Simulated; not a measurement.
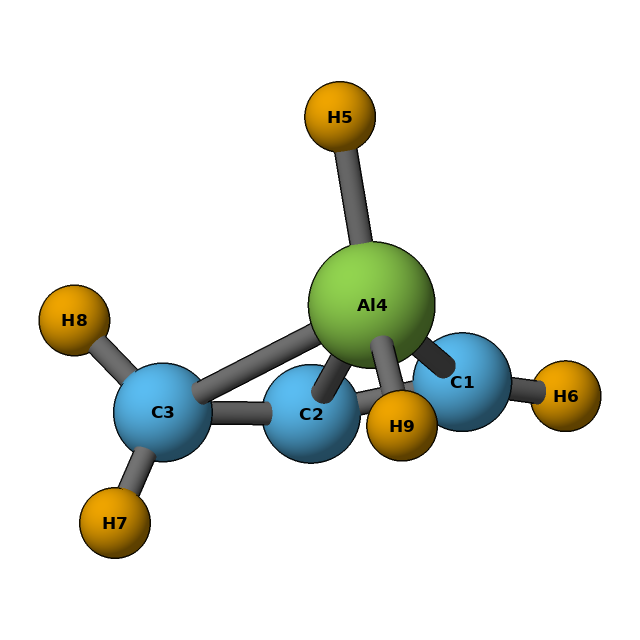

The questions are on Mulliken charges. The computed structure is the end point of a PBE-D4/def2-SVP optimisation. No frequency run is at hand to confirm it as a minimum. Method: RKS PBE-D4/def2-SVP.

List the Mulliken charges.

```json
{"atom": "C1", "value (e)": "−0.18"}
{"atom": "C2", "value (e)": "0.01"}
{"atom": "C3", "value (e)": "−0.19"}
{"atom": "Al4", "value (e)": "0.37"}
{"atom": "H5", "value (e)": "−0.13"}
{"atom": "H6", "value (e)": "0.05"}
{"atom": "H7", "value (e)": "0.10"}
{"atom": "H8", "value (e)": "0.10"}
{"atom": "H9", "value (e)": "−0.13"}
```

Mulliken values depend strongly on the basis set and can even reverse the polarity of a bond.

Time and hardware: the run behind this (9 atoms in its input) took 34 s of wall time on 2 threads of Arm Neoverse V2. The host was shared, and the program was a development build.
